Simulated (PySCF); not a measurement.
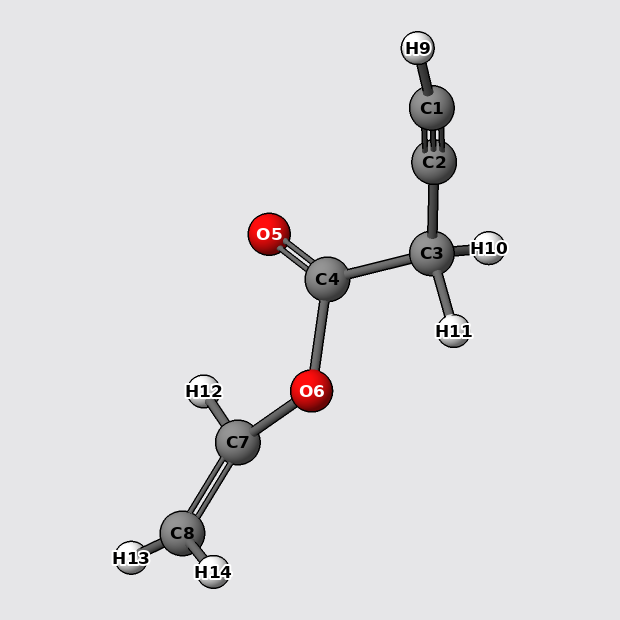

The questions are on isotropic NMR shieldings of the H atoms. Geometry: a frame of a GFN2-xTB molecular-dynamics simulation, not a minimum. Method: GIAO PBE0/pcSseg-1 NMR shielding, non-relativistic, gas phase (PySCF 2.14.0).

**Which H atom is the most shielded (lowest chemical shift)?**

H10 (29.93 ppm).

**Which H atom is the least shielded (highest chemical shift)?**

H12 (23.73 ppm).

**How wide is the range of H shifts?**

6.20 ppm.

Give the isotropic NMR shieldings of the H atoms atom by atom.

| atom | σ (ppm) |
| --- | --- |
| H9 | 29.72 |
| H10 | 29.93 |
| H11 | 27.27 |
| H12 | 23.73 |
| H13 | 25.83 |
| H14 | 25.52 |

Run time: the PBE0/pcSseg-1 NMR shielding run behind this (14 atoms in its input) took 38 s of wall time on one thread of Arm Neoverse N1, with a peak memory of 0.78 GiB. The host was shared with other jobs.
